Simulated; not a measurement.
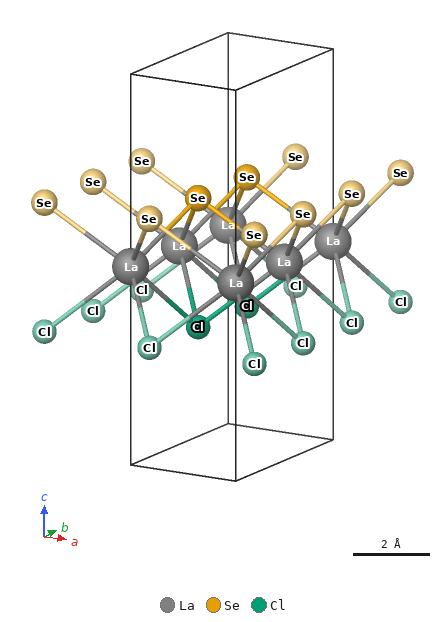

**Figure 1.** The input geometry (ball-and-stick view of the 1 × 2 repeat of the cell, with the vacuum cut short, seen slightly off an axis; neighbours outside the cell are drawn fainter). Near neighbours in the crystal (not all of them lie inside the picture): La has 3 Cl at 3.03 Å and 3 Se at 2.89 Å; Se has 3 La at 2.89 Å; Cl has 3 La at 3.03 Å.

Single-point calculation, with input and output: LaSeCl

System: LaSeCl (slab, 3 atoms in the cell).
Method: DFT, PBE, dispersion d3bj, plane waves, PAW.

## Input file
```yaml
crystal:
  lattice:
    - [4.1596443181, 0.0, 0.0]
    - [-2.0798221591, 3.6023576502, 0.0]
    - [0.0, 0.0, 32.0]
  atoms:
    - { symbol: La, position: [0.0, 0.0, 0.5024491064] }
    - { symbol: Se, position: [0.3333333333, 0.6666666667, 0.5526787009] }
    - { symbol: Cl, position: [0.3333333333, 0.6666666667, 0.4448721927] }
  periodic: [true, true, false]
basis:
  ecutwfc: 420
kpoints:
  mp_grid: { grid: [9, 9, 1] }
hamiltonian:
  xc: pbe
  dispersion: d3bj
scf:
  occupations: { method: gaussian, width: 0.02 }
  max_iter: 100
output:
  forces: true
  eigenvalues: true
  stress: true
efield:
  axis: 3
  amplitude: 0.2
magnetization:
  spin_polarized: [1, 2]
```

Run as:
```bash
dft run input.yaml --threads 2 --pin off --max-ram 5632MiB --backend cpu --events-out ev --progress --plain --runs-dir out
```

## Output
```
Error: YAML parse error: error: line 29 column 19: expected string scalar
  --> <input>:29:19
   |
27 |   amplitude: 0.2
28 | magnetization:
29 |   spin_polarized: [1, 2]
   |                   ^ expected string scalar
```

## Outcome

```csv
quantity,value
outcome,refused by the program
hardware,"2 threads of Intel Xeon (Sapphire Rapids), 16 GiB of memory available, shared host"
```

## Diagnosis

A setting was made wrong on purpose: a value of the wrong type (`magnetization.spin_polarized`). The program refused the input: “YAML parse error: error: line 29 column 19: expected string scalar --> <input>:29:19 | 27 | amplitude: 0.2 28 | magnetization: 29 | spin_polarized: [1, 2] | ^ expected string scalar”

Timing: the run behind this (3 atoms in its input) lasted 0.03 s of wall time on 2 threads of Intel Xeon Platinum 8488C (Sapphire Rapids). The machine was shared with other jobs. The program was a development build.
